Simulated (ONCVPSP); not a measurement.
# Pseudopotential generation for Sb: ONCV, PBE

Do these settings give a usable potential? It is generated, then checked for transferability, scattering, ghosts and hardness.

Method: ONCVPSP 4.0.1.1 (patched build), PBE, scalar-relativistic.

**1. Starting point**

The settings as typed:

```
element                 : antimony (Sb, Z = 51)
type                    : optimised norm-conserving Vanderbilt (ONCV)
frozen core             : [Kr]
valence charge          : 15
reference configuration : 4d10 5s2 5p3
partial waves           : 5s: rc 1.85 bohr, ncon 4, nbas 9, qcut 3.5 1/bohr, 2 projectors, debl 0.7 Ha; 5p: rc 2.20 bohr, ncon 4, nbas 7, qcut 3.5 1/bohr, 3 projectors, debl 3.1 Ha; 4d: rc 0.90 bohr, ncon 4, nbas 7, qcut 12.6 1/bohr, 2 projectors, debl 1 Ha
local potential         : polynomial inside 0.60 bohr (lpopt 5, dvloc0 0 Ha)
core correction         : not asked for
```

**2. The generation run**

The input, Sb.dat:

```
# ATOM AND REFERENCE CONFIGURATION
# atsym  z   nc   nv     iexc    psfile
  Sb 51.00    8    3        4      upf
#
#   n    l    f
    1    0    2.00
    2    0    2.00
    2    1    6.00
    3    0    2.00
    3    1    6.00
    3    2   10.00
    4    0    2.00
    4    1    6.00
    4    2   10.00
    5    0    2.00
    5    1    3.00
#
# PSEUDOPOTENTIAL AND OPTIMIZATION
# lmax
    2
#
#   l,   rc,      ep,       ncon, nbas, qcut
    0    1.85    0.00    4    9    3.50
    1    2.20    0.00    4    7    3.50
    2    0.90    0.00    4    7   12.60
#
# LOCAL POTENTIAL
# lloc, lpopt,  rc(5),   dvloc0
    4    5    0.60    0.00
#
# VANDERBILT-KLEINMAN-BYLANDER PROJECTORs
# l, nproj, debl
    0    2    0.70
    1    3    3.10
    2    2    1.00
#
# MODEL CORE CHARGE
# icmod, fcfact, rcfact
    0    0.00    0.00
#
# LOG DERIVATIVE ANALYSIS
# epsh1, epsh2, depsh
   -3.00    5.00    0.02
#
# OUTPUT GRID
# rlmax, drl
    6.00    0.01
#
# TEST CONFIGURATIONS
# ncnf
    4
# nvcnf
#   n    l    f
    3
    4    2   10.00
    5    0    2.00
    5    1    2.00
#
    3
    4    2   10.00
    5    0    2.00
    5    1    1.00
#
    3
    4    2   10.00
    5    0    2.00
    5    1    0.00
#
    3
    4    2   10.00
    5    0    0.00
    5    1    5.00
#
```

Launch:

```console
oncvpsp.x < Sb.dat > Sb.out
```

The output, Sb.out (without the consistency checks and plot data):

```text
ONCVPSP  (Optimized Norm-Conservinng Vanderbilt PSeudopotential)
scalar-relativistic version 4.0.1.1, modified

#   n    l    f        energy (Ha)
    1    0    2.00    -1.1137177E+03
    2    0    2.00    -1.6947481E+02
    2    1    6.00    -1.5214197E+02
    3    0    2.00    -3.3226150E+01
    3    1    6.00    -2.7576610E+01
    3    2   10.00    -1.8957814E+01
    4    0    2.00    -5.4695594E+00
    4    1    6.00    -3.7406078E+00
    4    2   10.00    -1.2313839E+00
    5    0    2.00    -4.7152657E-01
    5    1    3.00    -1.7742736E-01

Reference configufation results
  iterations    25
  all-electron total energy (Ha)   -6.48145081D+03

Begin loop to  construct optimized pseudo wave functions
and semi-local pseudopoentials for all angular momenta

   Wellstate for l =  0  n =  6
     eigenvalue =   0.2285
     asymptotic potential =   0.7285
     half-point radius =  5.9451

Calculating optimized projector #   1

 for l=   0

    Fraction of norm inside rc  0.340927
    Optimizing pswf for qcut=   3.50 a_B^-1,  ecut=   6.14 Ha
    Residual kinetic energy error=  2.02D-03 Ha

    Energy error per electron        Cutoff
         Ha          eV             Ha
         0.01000     0.27211        4.69
         0.00100     0.02721        7.77
         0.00010     0.00272       38.10
         0.00001     0.00027       66.18

Calculating optimized projector #   2

 for l=   0

    Fraction of norm inside rc  0.105770
    Optimizing pswf for qcut=   3.50 a_B^-1,  ecut=   6.14 Ha
    Residual kinetic energy error=  1.49D-03 Ha

    Energy error per electron        Cutoff
         Ha          eV             Ha
         0.01000     0.27211        4.28
         0.00100     0.02721        7.25
         0.00010     0.00272       54.44
         0.00001     0.00027       89.35

   Wellstate for l =  1  n =  7
     eigenvalue =   2.9226
     asymptotic potential =   3.4226
     half-point radius =  3.6552

   Wellstate for l =  1  n =  8
     eigenvalue =   6.0226
     asymptotic potential =   6.5226
     half-point radius =  3.4387

Calculating optimized projector #   1

 for l=   1

    Fraction of norm inside rc  0.285936
    Optimizing pswf for qcut=   3.50 a_B^-1,  ecut=   6.11 Ha
    Residual kinetic energy error=  9.41D-04 Ha

    Energy error per electron        Cutoff
         Ha          eV             Ha
         0.01000     0.27211        1.80
         0.00100     0.02721        6.03
         0.00010     0.00272       21.68
         0.00001     0.00027       28.70

Calculating optimized projector #   2

 for l=   1

    Fraction of norm inside rc  0.145484
    Optimizing pswf for qcut=   3.50 a_B^-1,  ecut=   6.11 Ha
    Residual kinetic energy error=  6.35D-02 Ha

    Energy error per electron        Cutoff
         Ha          eV             Ha
         0.01000     0.27211        8.60
         0.00100     0.02721       17.64
         0.00010     0.00272       32.04
         0.00001     0.00027       36.41

Calculating optimized projector #   3

 for l=   1

    Fraction of norm inside rc  0.154568
    Optimizing pswf for qcut=   3.50 a_B^-1,  ecut=   6.11 Ha
    Residual kinetic energy error=  2.37D-01 Ha

    Energy error per electron        Cutoff
         Ha          eV             Ha
         0.01000     0.27211       26.27
         0.00100     0.02721       52.33
         0.00010     0.00272       59.13
         0.00001     0.00027       76.33

WARNING wellstate: negative energy specified for n= 5 l=  2
WARNING scattering state with energy  0.25000000
WARNING will be used for the first projector

   Wellstate for l =  2  n =  5
     eigenvalue =   0.2500
     asymptotic potential =   0.7500
     half-point radius =  5.9294

Calculating optimized projector #   1

 for l=   2

    Fraction of norm inside rc  0.424839
    Optimizing pswf for qcut=  12.60 a_B^-1,  ecut=  79.43 Ha
    Residual kinetic energy error=  2.01D-05 Ha

    Energy error per electron        Cutoff
         Ha          eV             Ha
         0.01000     0.27211       40.83
         0.00100     0.02721       53.66
         0.00010     0.00272       67.11
         0.00001     0.00027      129.51

Calculating optimized projector #   2

 for l=   2

    Fraction of norm inside rc  0.023862
    Optimizing pswf for qcut=  12.60 a_B^-1,  ecut=  79.43 Ha
    Residual kinetic energy error=  3.01D-05 Ha

    Energy error per electron        Cutoff
         Ha          eV             Ha
         0.01000     0.27211       27.11
         0.00100     0.02721       41.69
         0.00010     0.00272       61.94
         0.00001     0.00027      146.87

Construct Vanderbilt / Kleinmman-Bylander projectors

B matrix Hermiticity error, ll=   0
   1   2    3.9248E-05

  Orthonormal projector coefficients  1.5819E+01  2.4971E+00

B matrix Hermiticity error, ll=   1
   1   2   -1.7963E-04
   1   3    2.2041E-04
   2   3    2.5362E-04

  Orthonormal projector coefficients  1.9512E+01  3.6352E+00  5.0284E-01

B matrix Hermiticity error, ll=   2
   1   2    1.4578E-04

  Orthonormal projector coefficients  1.3218E+01  5.5142E+00

Pseudoatom total energy  -80.454135

Diagnostic tests using Vanderbilt-Kleinman-Bylander pseudopotentials
  1 or more projectors used as specified by nproj input data

   l    rcore       rmatch      e in        delta e   norm test  slope test

   0   1.8530992   1.9093633  -0.4715266  -0.0000006   1.0000866   1.0004863
   0   1.8530992   1.9093633   0.2284734   0.0000043   1.0001235   1.0001235

   1   2.2041447   2.2710674  -0.1774274   0.0000001   1.0000289   0.9999939
   1   2.2041447   2.2710674   2.9225727   0.0000356   1.0002609   1.0002609
   1   2.2041447   2.2710674   6.0225726   0.0000957   1.0003771   1.0003771

   2   0.9039429   0.9313885  -1.2313839   0.0000583   1.0002086   1.0002882
   2   0.9039429   0.9313885   0.2500000   0.0001017   1.0005065   1.0005065

 Testing for bound ghosts
   n   l    E NL Schr. Eq   E Basis Diag.   E Cutoff

       0                      -25.353481    101.00  WARNING - GHOST(-)
       0                       -0.730352    101.00  WARNING - GHOST(-)
   1   0       -0.471527       -0.468202    101.00

       1                       -5.868622     61.90  WARNING - GHOST(-)
   2   1       -0.177427       -0.170958     61.90

   3   2       -1.231326       -1.214364    314.72

 Testing for highly-localized positive-energy ghosts
       l    <radius>/rc     E Basis Diag.   E Cutoff

       1        0.988502        9.722602     61.90  WARNING - GHOST(+)

Test configuration 0

   n   l     f        eae           eps        diff
   1   0  2.0000-1113.71769235
   2   0  2.0000 -169.47480926
   2   1  6.0000 -152.14197159
   3   0  2.0000  -33.22614957
   3   1  6.0000  -27.57660970
   3   2 10.0000  -18.95781436
   4   0  2.0000   -5.46955942
   4   1  6.0000   -3.74060781
   4   2 10.0000   -1.23138386   -1.23132561    5.83D-05
   5   0  2.0000   -0.47152657   -0.47152712   -5.58D-07
   5   1  3.0000   -0.17742736   -0.17742725    1.03D-07

    Total energies and differences
      AE_ref= -6.48145081D+03  AE_tst= -6.48145081D+03  dif=  0.00D+00
      PS_ref= -8.04541355D+01  PS_tst= -8.04541355D+01  dif= -5.68D-14
      PSP excitation error=  5.68D-14

Test configuration 1

   n   l     f        eae           eps        diff
   1   0  2.0000-1114.03413789
   2   0  2.0000 -169.78975401
   2   1  6.0000 -152.45709383
   3   0  2.0000  -33.54052377
   3   1  6.0000  -27.89099726
   3   2 10.0000  -19.27218047
   4   0  2.0000   -5.78291286
   4   1  6.0000   -4.05387737
   4   2 10.0000   -1.54373569   -1.54211888    1.62D-03
   5   0  2.0000   -0.75847059   -0.75842229    4.83D-05
   5   1  2.0000   -0.44074538   -0.44075135   -5.97D-06

    Total energies and differences
      AE_ref= -6.48145081D+03  AE_tst= -6.48114516D+03  dif=  3.06D-01
      PS_ref= -8.04541355D+01  PS_tst= -8.01484011D+01  dif=  3.06D-01
      PSP excitation error= -8.05D-05

Test configuration 2

   n   l     f        eae           eps        diff
   1   0  2.0000-1114.40503870
   2   0  2.0000 -170.15759820
   2   1  6.0000 -152.82527887
   3   0  2.0000  -33.90719696
   3   1  6.0000  -28.25769439
   3   2 10.0000  -19.63884373
   4   0  2.0000   -6.14729266
   4   1  6.0000   -4.41798677
   4   2 10.0000   -1.90576267   -1.90143458    4.33D-03
   5   0  2.0000   -1.08105357   -1.08077260    2.81D-04
   5   1  1.0000   -0.73798249   -0.73785738    1.25D-04

    Total energies and differences
      AE_ref= -6.48145081D+03  AE_tst= -6.48055833D+03  dif=  8.92D-01
      PS_ref= -8.04541355D+01  PS_tst= -7.95614610D+01  dif=  8.93D-01
      PSP excitation error= -1.91D-04

Test configuration 3

   n   l     f        eae           eps        diff
   1   0  2.0000-1114.82081685
   2   0  2.0000 -170.56853830
   2   1  6.0000 -153.23674348
   3   0  2.0000  -34.31627465
   3   1  6.0000  -28.66680760
   3   2 10.0000  -20.04791085
   4   0  2.0000   -6.55256835
   4   1  6.0000   -4.82272418
   4   2 10.0000   -2.30697675   -2.29860160    8.38D-03
   5   0  2.0000   -1.42976855   -1.42862801    1.14D-03

    Total energies and differences
      AE_ref= -6.48145081D+03  AE_tst= -6.47966114D+03  dif=  1.79D+00
      PS_ref= -8.04541355D+01  PS_tst= -7.86644499D+01  dif=  1.79D+00
      PSP excitation error= -1.79D-05

Test configuration 4

   n   l     f        eae           eps        diff
   1   0  2.0000-1113.82404251
   2   0  2.0000 -169.57912532
   2   1  6.0000 -152.24601098
   3   0  2.0000  -33.33192349
   3   1  6.0000  -27.68232163
   3   2 10.0000  -19.06338401
   4   0  2.0000   -5.57482846
   4   1  6.0000   -3.84521792
   4   2 10.0000   -1.33144523   -1.33178503   -3.40D-04
   5   1  5.0000   -0.21843742   -0.21833955    9.79D-05

    Total energies and differences
      AE_ref= -6.48145081D+03  AE_tst= -6.48084697D+03  dif=  6.04D-01
      PS_ref= -8.04541355D+01  PS_tst= -7.98502297D+01  dif=  6.04D-01
      PSP excitation error= -6.35D-05
```

Wall time 6 s (1 thread of Neoverse-N1, shared host).

The projector energies used in the d channel were -1.231, 0.250 Ha; the program set a typed value aside.

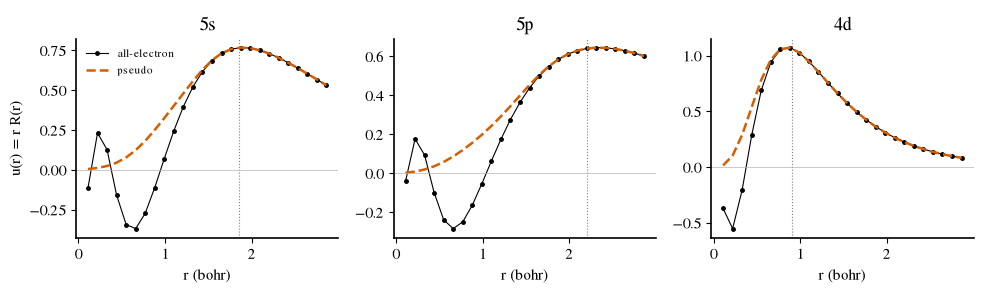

Bound waves of the atom and their pseudo partners (5s, 5p, 4d), with the matching radii dotted. The curves join 26 sampled radii, too few to resolve the innermost nodes.

**3. The configuration tests of the same run**

Energies count from the reference configuration 4d10 5s2 5p3; the error is all-electron less pseudo.

| valence configuration | charge | ΔE all-electron (eV) | error AE − PS (meV) |
| --- | --- | --- | --- |
| 4d10 5s2 5p2 | +1 | 8.317 | -2.2 |
| 4d10 5s2 5p1 | +2 | 24.286 | -5.2 |
| 4d10 5s2 5p0 | +3 | 48.699 | -0.5 |
| 4d10 5s0 5p5 | 0 | 16.431 | -1.7 |

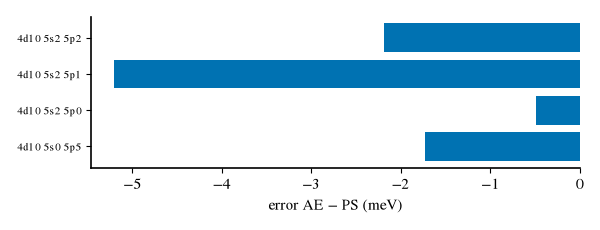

Error of the potential in each test configuration.

**4. Logarithmic derivatives**

Taken from the files of the generation run. The phase is arctan(r·R′/R) of the radial function R, unwrapped, with energies in Ha. A pole is an energy at which the radial function vanishes at the test radius. The pseudo phase is shifted by a multiple of π to meet the all-electron one at the reference energy. Levels narrower than the energy grid can be missing from the poles. The last column is the largest difference on the grid between −0.5 and +0.5 Ha.

| channel | radius (bohr) | reference (Ha) | poles AE | poles PS | window around the reference with phases within 0.05 rad (Ha) | largest difference near zero (rad) |
| --- | --- | --- | --- | --- | --- | --- |
| s | 1.88 | -0.47 | 2.15 | -0.73, 2.16 | -0.7 to 4.7 | 0.000 |
| p | 2.23 | -0.18 | 1.56 | 1.56 | the whole range | 0.000 |
| d | 0.91 | -1.23 | none | none | the whole range | 0.000 |

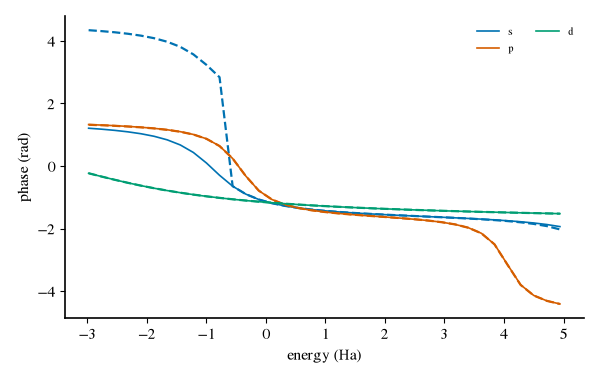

Phases by channel: all-electron solid, pseudo dashed.

**5. Plane-wave cutoff and ghosts**

Read off the output, the cutoffs (Ha) at which the residual kinetic energy of the hardest occupied pseudo-wave falls to 1 and 0.1 mHa per electron: 54 Ha and 67 Ha.

The program's own ghost test: GHOST(-) flagged for s at -689.9 eV, s at -19.9 eV, p at -159.7 eV; GHOST(+) flagged for p at 264.6 eV.

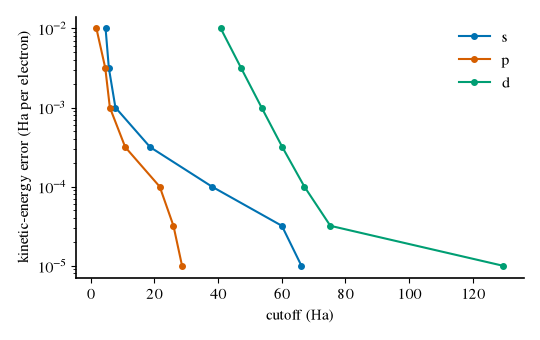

Convergence profile of the first projector's wave in each channel.

**6. Results**

| quantity | value |
| --- | --- |
| cutoffs for 1 and 0.1 mHa per electron, occupied waves | 54 Ha and 67 Ha |
| bound ghosts | s at -689.90 eV, s at -19.87 eV, p at -159.69 eV |
| GHOST(+) flags | p at 265 eV |
| largest test error (AE − PS) | -5.2 meV, for 4d10 5s2 5p1 |
| largest phase difference near zero energy, channels read | 0.000 rad |
| projector energies reset by the program | d: -1.231, 0.250 Ha |

**Reading.** A bound ghost (s, p) makes it unfit for use: electrons can fall into a state that the atom doesn't have. The worst unpolarised test, 4d10 5s2 5p1, is off by 5.2 meV on 24.3 eV; by total energies transferability rates as good. Atomic tests can pass in spite of a ghost, since they solve only for the levels asked. The potential is hard: the looser tolerance needs 54 Ha. At the looser tolerance the 4d wave is the slowest; 5s needs 8 Ha. Near zero energy the phases of the channels with partial waves agree within 0.001 rad. The pseudo curves have a pole with no partner nearby in the atom's: s at -0.73 Ha. The program also flags highly localised states, GHOST(+) (p). All of this concerns the isolated atom, not yet a solid.
